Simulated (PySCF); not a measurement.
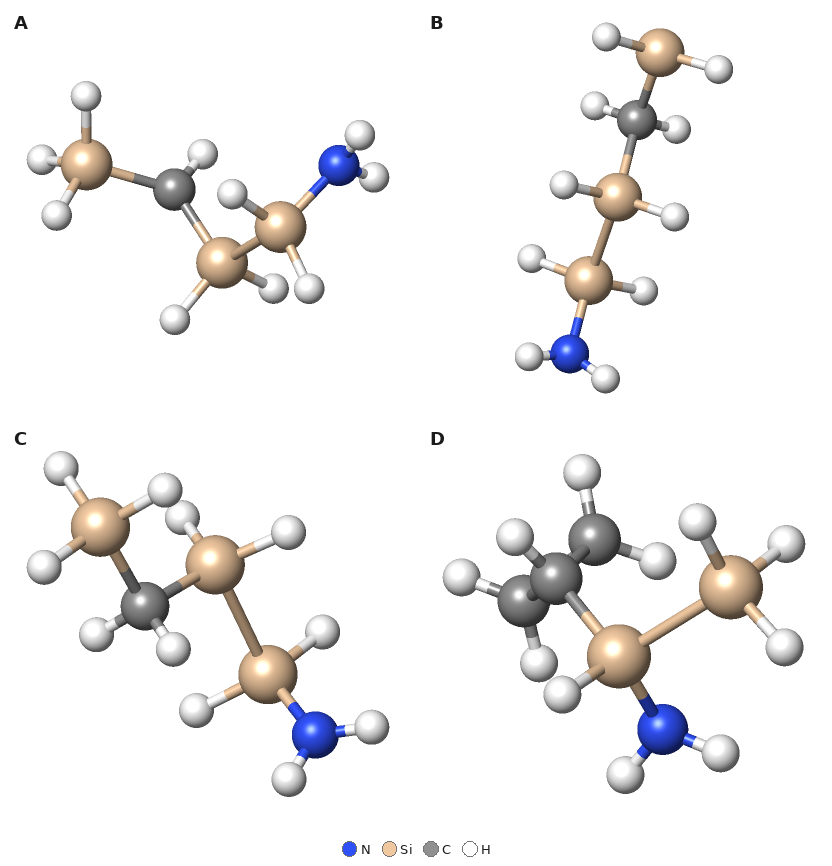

Source: calculation with PySCF.

**Which panel belongs to which SMILES?**
(1) [NH2+][SiH2][SiH2]C[SiH3]
(2) N[SiH2][SiH2]C[SiH2]
(3) N[Si@@H]([SiH3])C1CC1
(4) N[SiH2][SiH2][CH][SiH3]

A is (4), B is (2), C is (1), D is (3).

Run times: 4 timed runs behind this (inputs of 15 to 17 atoms) took 58 s to 2.4 min of wall time each, on one thread (processor not recorded).
